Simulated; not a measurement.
# S on the P site in InP: how the atoms around it move

S on the P site in InP, a crystal with space group F4̄3m: charge state −1, in a supercell of 54 atoms. The atoms were relaxed with r²SCAN.

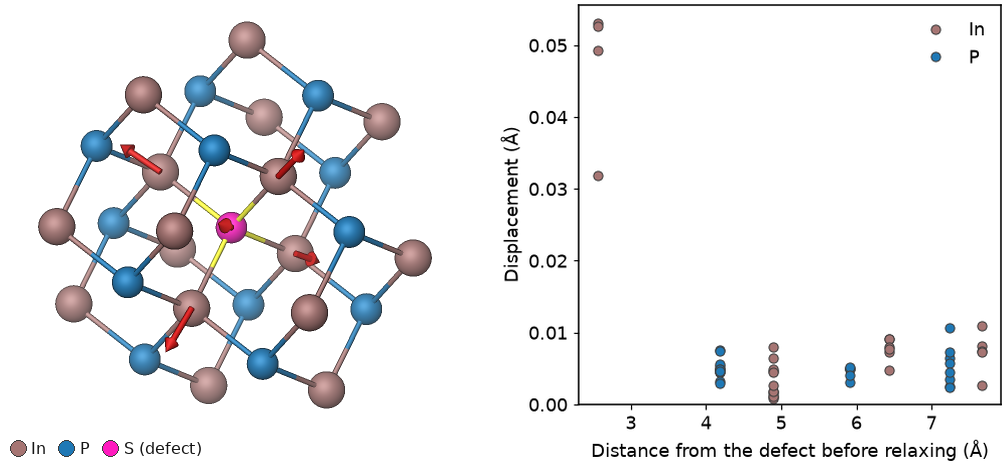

Left: the surroundings of the defect before relaxing, with arrows 28 times as long as the displacements. Right: how far each other atom moves.

The nearest neighbours of the S atom are four In. Their distance from it grows from 2.56 to 2.60 Å on average. The largest displacement of another atom is 0.05 Å; beyond 6.3 Å, half the shortest distance between a defect and its periodic image, no atom moves by more than 0.02 Å.

Cost of the run (relaxation of atoms, r2SCAN, In27P26S, 54 atoms, charge -1, k-mesh 2×2×2, cutoff 500 eV): 7.8 min of wall time on 4 threads of Arm Neoverse V2, shared host.
